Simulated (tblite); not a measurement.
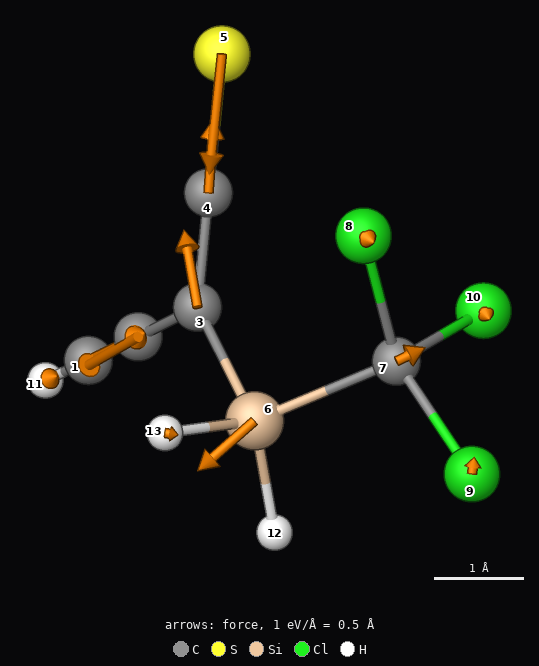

Starting geometry of C$_{5}$H$_{3}$Cl$_{3}$SSi with the computed forces as orange arrows. A ball-and-stick model, seen from a free direction.

All numbers below come from GFN2-xTB geometry optimisation, gas phase in tblite 0.8.0. 

Question: What follows when this structure is relaxed?

Answer: It isn't relaxed: the largest force vector, on a C atom, is 2.96 eV/Å. The final displacements have little in common with the starting forces (cosine between the two patterns 0.08). The largest move after the best rigid fit is that of an H atom, 0.85 Å. Largest moves by element: H 0.85 Å, S 0.83 Å, Cl 0.76 Å, C 0.54 Å, Si 0.36 Å. Near-neighbour distances that change, for instance: C–Si 1.875 → 1.939 Å, C–S 1.612 → 1.549 Å, C–Si 1.852 → 1.886 Å, C–C 1.234 → 1.200 Å. Bond angles that change, for instance: C–C–Si 122.4° → 115.1°, Cl–C–Cl 113.9° → 108.5°, C–Si–H 106.1° → 111.5°. Among other motions, groups turn about C–Si by about 35°. Over 98 geometry steps the energy falls by 8.59 kcal/mol.

The GFN2-xTB geometry optimisation behind this (13 atoms in its input) took 2.3 s of wall time on one thread of Arm Neoverse N1, with a peak memory of 0.18 GiB. The host was shared with other jobs, which can slow a run.
